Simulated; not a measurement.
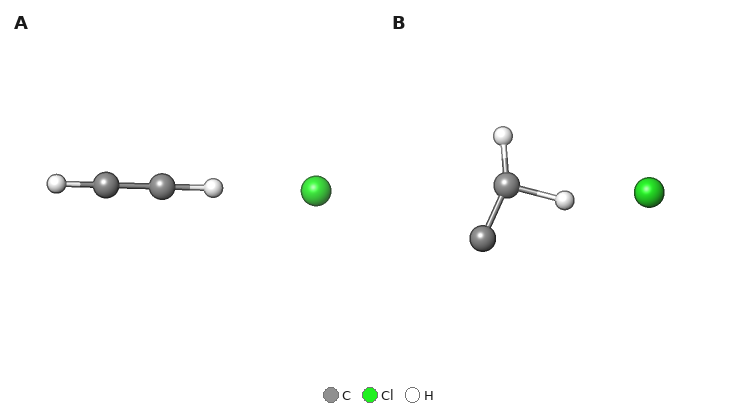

2 stationary structures of one formula. State: charge −1, singlet. Geometries: PBE0-D4/def2-TZVPD. Electronic energies: RHF-CCSD(T) (frozen core)/def2-TZVPPD, without zero-point energy. No frequency run is at hand to confirm each as a minimum.

**Which is lowest in energy, and by how much?**

A is lowest (C∞v); B lies 164.9 kJ/mol above it (Cs).

Give E(B) − E(A) in kJ/mol at these levels too: ωB97M-V/def2-TZVPPD; PBE0-D4/def2-TZVPD; RHF-CCSD(T) (frozen core)/def2-TZVPPD; PBE0-D4/def2-TZVPPD; PBE-D4/def2-TZVPPD; B3LYP-D4/def2-TZVPPD; r2SCAN-D4/def2-TZVPPD.

```tsv
level	E(B) − E(A) (kJ/mol)
ωB97M-V/def2-TZVPPD	+156.9
PBE0-D4/def2-TZVPD	+150.5
RHF-CCSD(T) (frozen core)/def2-TZVPPD	+164.9
PBE0-D4/def2-TZVPPD	+150.1
PBE-D4/def2-TZVPPD	+137.4
B3LYP-D4/def2-TZVPPD	+152.6
r2SCAN-D4/def2-TZVPPD	+142.8
```

Run times: 14 timed runs behind this (inputs of 5 atoms) needed 0.95 to 32 s of wall time each (median 2.3 s), on 2 threads of Arm Neoverse V2. The hosts were shared, so the times are rough. The program was a development build.
